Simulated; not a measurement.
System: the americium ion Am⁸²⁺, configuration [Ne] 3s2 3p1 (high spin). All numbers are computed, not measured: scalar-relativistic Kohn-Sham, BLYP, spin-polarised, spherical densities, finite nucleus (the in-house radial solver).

```
Z 95
configuration [Ne] 3s2 3p1
relativity scalar-relativistic
functional b88,lyp
spin polarised
nucleus finite rms 5.9048 fm
c 137.035999084
```

Wanted: the radial probability densities P² of 3s up, 2p up and 2s up.

2p up: outer maximum at 0.0393 bohr, ⟨r⟩ = 0.0506 bohr, 0 nodes, eigenvalue −27.38 keV; 2s up: outer maximum at 0.0457 bohr, ⟨r⟩ = 0.0540 bohr, 1 node, eigenvalue −31.58 keV; 3s up: outer maximum at 0.125 bohr, ⟨r⟩ = 0.131 bohr, 2 nodes, eigenvalue −12.82 keV.

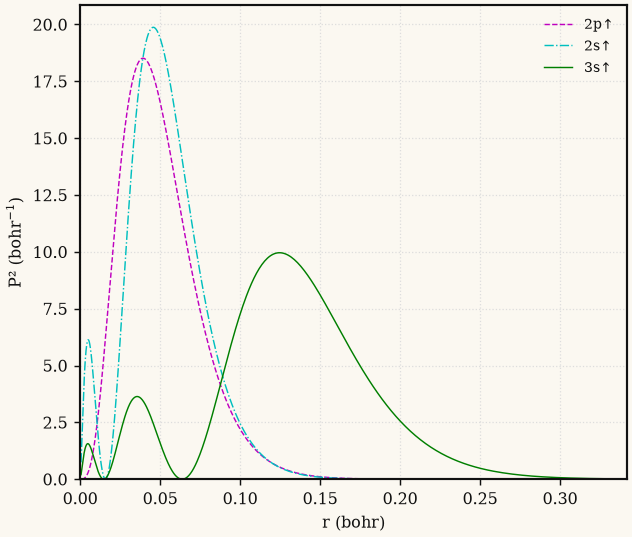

Time and hardware: the run behind this took 0.13 s of wall time on one thread (processor not recorded).
